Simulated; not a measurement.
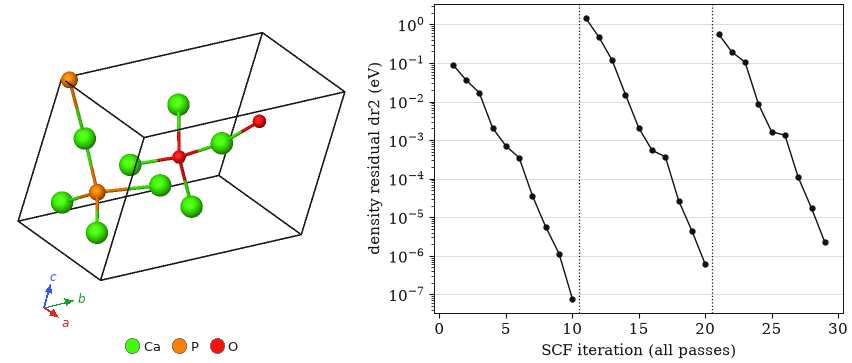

Beside the plot: the structure.

The plot shows the SCF iterations of a calculation: density residual dr2. Each stretch between dotted lines is the SCF of one geometry step of a relaxation. The starting density is a sum of atomic densities corrected by a trained network.

The run: Ca$_{4}$PO (P1, 12 atoms in the cell), by DFT PBE, scalar-relativistic, plane waves, PAW; cutoff 420 eV, 4×4×4 k-mesh, Gaussian smearing of 0.2 eV.

### Did the calculation converge?

It was still iterating, at step 29, when the time limit ended it. There are 3 passes, of 10, 10 and 9 iterations. In pass 3, the residual is still falling at the last step (down to 2.3 × 10⁻⁶).

Run time: the PBE cell relaxation behind this (12 atoms in its input) was stopped at its time limit after 9.6 min of wall time on one thread of Arm Neoverse N1, with a peak memory of 0.95 GiB. The host was shared, and the program was a development build.
